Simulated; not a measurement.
# Stretching the linear Pd chain, moments started antiparallel, part 3 of 3

Wanted: energy, moment and open channels of the linear Pd chain, moments started antiparallel from 12 % compression to 30 % stretch.

DFT PBE, plane waves, PAW; relaxation of a chain's period (the session's first sound run).

So far, conductance of the lead as this run defines it (G₀): step 3 (At a set period, period over the relaxed period 0.88 …) 4.00; step 7 (period over the relaxed period 1.04, k-mesh 1×1×16) 2.52; step 8 (period over the relaxed period 1.08, k-mesh 1×1×16) 2.50; step 9 (period over the relaxed period 1.13, k-mesh 1×1×15) 3.70; step 10 (period over the relaxed period 1.2, k-mesh 1×1×14) 1.53. Also absolute moment (μB): step 7 1.40; step 8 1.42; step 10 0.640.

### Step 11. The chain at a fixed length, period over the relaxed period 1.3, k-mesh 1×1×13

Level of this step: DFT PBE, plane waves, PAW; channels and complex bands of a perfect chain.

The period is set to 1.3 times the relaxed one: longer bonds narrow the bands.

The cell differs from the one that the last finished run ended in (c 5.796 → 6.279 Å).

input.yaml reads:

```yaml
crystal:
  lattice:
    - [7.5, 0.0, 0.0]
    - [0.0, 7.5, 0.0]
    - [0.0, 0.0, 6.2793428034]
  atoms:
    - { symbol: Pd, position: [0.5, 0.5, 0.0], spin: 0.6 }
    - { symbol: Pd, position: [0.5, 0.5, 0.5], spin: -0.6 }
magnetization:
  spin_polarized: true
kpoints:
  mp_grid: { grid: [1, 1, 13] }
scf:
  occupations: { method: fermi_dirac, width: 0.05 }
hamiltonian:
  xc: pbe
output:
  transmission:
    e_range: [-2, 2]
    de: 0.035
    kmesh: [1, 1]
    reduced_basis: true
    leads: [[0, 0]]
  stress: true
```

The run is started by

```bash
$ dft run input.yaml --threads 4 --pin off --max-ram 8192MiB --backend cpu --events-out ev --progress --plain --runs-dir out
```

Numbers of over 12 decimals in the logs are rounded to 6 here.

The log of the run:

```text
[...]
Crystal: 2 atoms, lattice volume = 353.213 Å³
Basis set: ecut = 420 eV, 6925 PW (Γ)
Bands: 23, of which v1, the nominal top of the filled ones, is band 18 counted from 1 (17 counted from 0)
Symmetry: 16 space group operations
[...]
k-points: 7 of 13
[...]
Starting moments: Σ|m| = 1.2 μB on 2 of 2 sites
[...]
--- Transmission ---
  basis      : 497 plane waves across, 8 finite elements along
  points     : 1, standing for a mesh of 1 x 1
[...]
crystal 0  : Pd2, at the sites [0, 0], period 6.2793 Å: whole cells are its period
[...]
filled         : 0.3 meV over the level at which it is neutral
    channels       : 0.000000e0 up, 0.000000e0 down
[...]
slowest decay  : 0.1586 /Å at (0.0000, 0.0000)
[key lines of the parts left out:]
SCF converged after 13 iterations
Magnetization: -0.0000 μB (18.0000 up, 18.0000 down)
Free energy (F): -13939.583255 eV
Fermi energy:    -2.649327 eV
P = ⅓ Tr σ = -0.8023 GPa (-8.023 kbar)
```

Wall time 66 s (4 threads of Arm Neoverse V1, shared host); peak memory 0.74 GiB; 4 min of CPU time.

The open channels of the lead by energy, zero at the Fermi level:

| energy (eV) | spin up | spin down |
| --- | --- | --- |
| -2.000 | 0 | 0 |
| -1.790 | 1 | 1 |
| -1.615 | 1 | 1 |
| -1.405 | 1 | 1 |
| -1.195 | 1 | 1 |
| -0.985 | 2 | 2 |
| -0.810 | 2 | 2 |
| -0.600 | 1 | 1 |
| -0.390 | 3 | 3 |
| -0.215 | 2 | 2 |
| -0.005 | 0 | 0 |
| 0.205 | 1 | 1 |
| 0.415 | 1 | 1 |
| 0.590 | 0 | 0 |
| 0.800 | 1 | 1 |
| 1.010 | 1 | 1 |
| 1.185 | 1 | 1 |
| 1.395 | 1 | 1 |
| 1.605 | 1 | 1 |
| 1.815 | 1 | 1 |

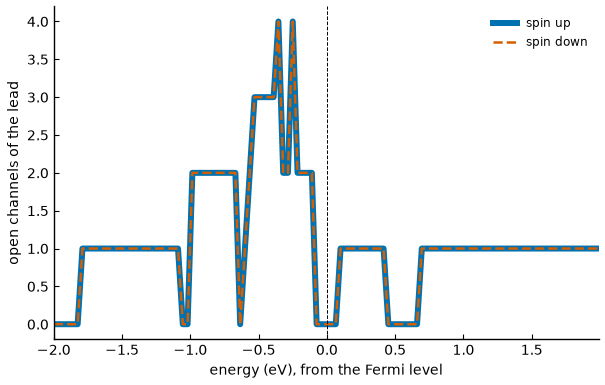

Open channels of the lead against energy.

At the computed energy nearest the Fermi level there are 0 spin-up and 0 spin-down channels, and the thermal average gives 0.105 G₀. The change of length costs 1.178 eV a cell and leaves an absolute moment of 0.93 μB a cell.

### Step 12. Comparing the runs

Times are for 4 threads of Arm Neoverse V1, shared host. The series side by side:

| no. | period over the relaxed period | conductance of the lead as this run defines it (G₀) | absolute moment (μB) | energy at zero smearing less the lowest (eV) | time | memory (GiB) |
| --- | --- | --- | --- | --- | --- | --- |
| 1 | 0.88 | 4.000 | 0 | 1.073 | 22 s | 0.5 |
| 2 | 0.92 | 4.000 | 0 | 0.3869 | 28 s | 0.5 |
| 3 | 0.96 | 4.000 | 0 | 0.07668 | 28 s | 0.51 |
| 4 | 1 | 3.998 | 0 | 0 | 29 s | 0.65 |
| 5 | 1.04 | 2.520 | 1.396 | 0.02713 | 69 s | 0.67 |
| 6 | 1.08 | 2.500 | 1.417 | 0.1451 | 59 s | 0.67 |
| 7 | 1.13 | 3.698 | 0 | 0.4404 | 24 s | 0.55 |
| 8 | 1.2 | 1.531 | 0.6404 | 0.7714 | 70 s | 0.63 |
| 9 | 1.3 | 0.1045 | 0.9273 | 1.178 | 66 s | 0.74 |

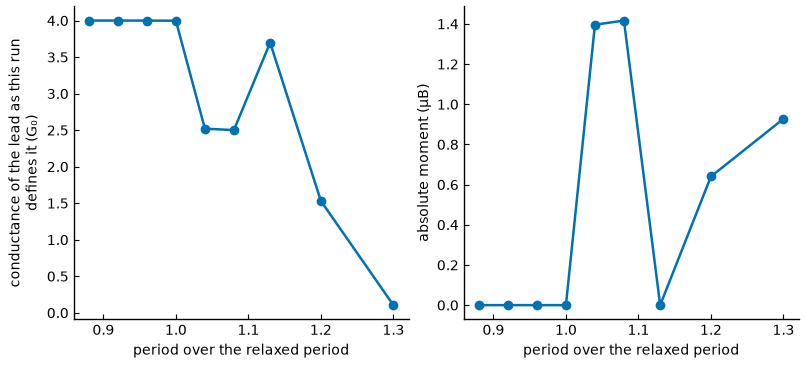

The series as plots.

### Step 13. A repeat with changed settings

This step: DFT revPBE, plane waves, PAW; channels and complex bands of a perfect chain; changed: scf.occupations.method = "cold", scf.occupations.width = 0.3, hamiltonian.xc = "revpbe".

The atoms of the run at the relaxed period are kept and the input is varied, to see whether the result depends on it.

input.yaml, the sections that differ from step 11:

```yaml
crystal:
  lattice:
    - [7.5, 0.0, 0.0]
    - [0.0, 7.5, 0.0]
    - [0.0, 0.0, 4.8302636949]
  atoms:
    - { symbol: Pd, position: [0.5, 0.5, 0.0], spin: 0.6 }
    - { symbol: Pd, position: [0.5, 0.5, 0.5], spin: -0.6 }
kpoints:
  mp_grid: { grid: [1, 1, 17] }
scf:
  occupations: { method: cold, width: 0.3 }
hamiltonian:
  xc: revpbe
# magnetization, output: as in step 11
```

The log of the run:

```text
[...]
Crystal: 2 atoms, lattice volume = 271.702 Å³
Basis set: ecut = 420 eV, 5281 PW (Γ)
Bands: 23, of which v1, the nominal top of the filled ones, is band 18 counted from 1 (17 counted from 0)
Symmetry: 16 space group operations
[...]
k-points: 9 of 17
[...]
Starting moments: Σ|m| = 1.2 μB on 2 of 2 sites
[...]
SCF iter   1: F=—  HF=-13954.182231 eV  |F-HF|=—  |Δ(HF+E_count)|=         —  Δρ=3.01e-2 (↑3.01e-2 ↓3.01e-2)  dr2=1.07e1  dr2_m=2.98e-1  M=0.000 μB ∫|m|=0.325 μB  β_m=0.30  ethr=3.10e-3  ⟨swp⟩=5.1  Hψ=895  notcnv=0
[...]
SCF iter  14: F=-13952.274166 eV  HF=-13952.274166 eV  |F-HF|=1.82e-12  |Δ(HF+E_count)|=   3.54e-9  S|Δr|=    0.00e0  Δρ=1.34e-7 (↑1.34e-7 ↓1.34e-7)  dr2=2.61e-10  dr2_m=2.62e-12  M=0.000 μB ∫|m|=0.000 μB  ethr=4.63e-12  ⟨swp⟩=3.6  Hψ=495  notcnv=0
SCF 1 converged in 14 iterations: F = -13952.274166 eV  dr2 = 2.61e-10
[...]
transmission: 12 of 72 steps passed
transmission: 18 of 72 steps passed
[...]
transmission: 72 of 72 steps passed
this state was not tested for a lower state beside it, because cold or Methfessel-Paxton smearing, or corrected tetrahedra, fill the levels in a way that the test cannot read (fill_not_monotonic; see scf.lower_state_search)
SCF converged after 14 iterations
Magnetization: 0.0000 μB (18.0000 up, 18.0000 down)
Absolute magnetization: 0.0000 μB (∫|ρ↑−ρ↓|, with the PAW one-centre terms)
[...]
Per-site moments (μB) at R_I (Å): [(-1.1293487702108026e-6, 0.996242), (1.1293487702108026e-6, 0.996242)]
Free energy (F): -13952.274166 eV
[...]
Internal energy: -13952.295309 eV  (E = F + TS)
E sigma→0 (E₀):  -13952.281214 eV
Entropy (-TS):   0.021143 eV (10.572 meV/atom)
Fermi energy:    -2.525295 eV
Step filling:    the computed levels leave a gap of 0.0004 eV = 0.0 smearing widths at the electron count; against every level under it full and every level over it empty, smearing changes F+E_penalty+E_count by -16.402 meV and its σ→0 estimate by -23.450 meV
[...]
--- Stress (GPa, compression-positive) ---
       -0.126144       0.000000       0.000000
        0.000000      -0.126144       0.000000
        0.000000       0.000000       0.469872
  P = ⅓ Tr σ = 0.0725 GPa (0.725 kbar)
--- Band table (eV; the first three rows and the last of 18) ---
  k-point 0 ↑: bands = [... 14 lower, -3.1768, -3.1574, -2.3352, -2.3352, -2.3213, 1.0558, 1.0558, 2.4646, ... 1 higher]
  k-point 1 ↑: bands = [... 14 lower, -3.1834, -3.1403, -2.3846, -2.3846, -2.3532, 1.1029, 1.1029, 2.4859, ... 1 higher]
  k-point 2 ↑: bands = [... 14 lower, -3.2032, -3.0887, -2.5242, -2.5242, -2.4490, 1.2373, 1.2373, 1.9431, ... 1 higher]
  k-point 8 ↓: bands = [... 14 lower, -3.5922, -3.5894, -3.5242, -3.5217, -1.9880, -1.6321, 3.1255, 3.1255, ... 1 higher]
--- Transmission ---
  basis      : 497 plane waves across, 6 finite elements along
  points     : 1, standing for a mesh of 1 x 1
[...]
crystal 0  : Pd2, at the sites [0, 0], period 4.8303 Å: whole cells are its period
[...]
filled         : 21.6 meV under the level at which it is neutral
    channels       : 4.000000e0 up, 4.000000e0 down
[...]
```

The job ended after 21 s (4 threads; peak memory 0.52 GiB).

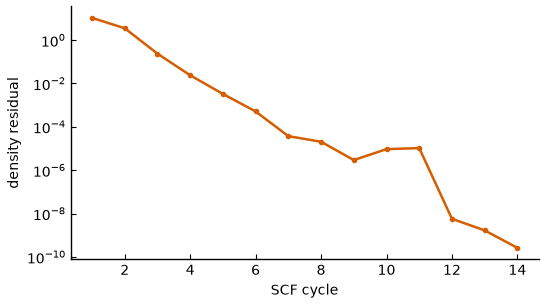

Residual by cycle in this run.

The run finished with changed settings (scf.occupations.method = "cold", scf.occupations.width = 0.3 and hamiltonian.xc = "revpbe"); it serves as a test.

### Step 14. Outcome

* relaxed cell length: 4.830 Å
* conductance at period × 0.88: 4.00 G₀
* conductance at period × 1.0: 4.00 G₀
* conductance at period × 1.13: 3.70 G₀
* conductance at period × 1.3: 0.105 G₀
* absolute moment at period × 0.88: 0 μB
* absolute moment at period × 1.0: 0 μB
* absolute moment at period × 1.3: 0.927 μB

The moment is 0.00 μB at the shortest period and 0.93 μB at the longest; it jumps by 1.40 μB between two neighbouring lengths, a change of magnetic state rather than a smooth growth. The conductance goes from 4.00 G₀ at the shortest period to 0.105 G₀ at the longest, while the magnetic state changes too. At the relaxed period it is a straight line with bonds of 2.42 Å, as the straight start enforces by symmetry. Transport is coherent and elastic here: the atoms are frozen, so scattering by vibrations plays no part. No search over magnetic orders was made; another may lie lower. Conductances of a perfect chain off the multiples of half a G0 come from band edges within the thermal window; the square box also splits pairs of bands that an isolated chain keeps degenerate, which moves such edges.

[Logs are printed without paths, hosts, clocks, repeated set-up lines and the standing remarks that a program may print on its own settings, such as how far it seeks lower states.]

[Hosts, paths, dates, database ids (printed as entryN), source tags and the programs' standing remarks are cut or masked in the printed files.]
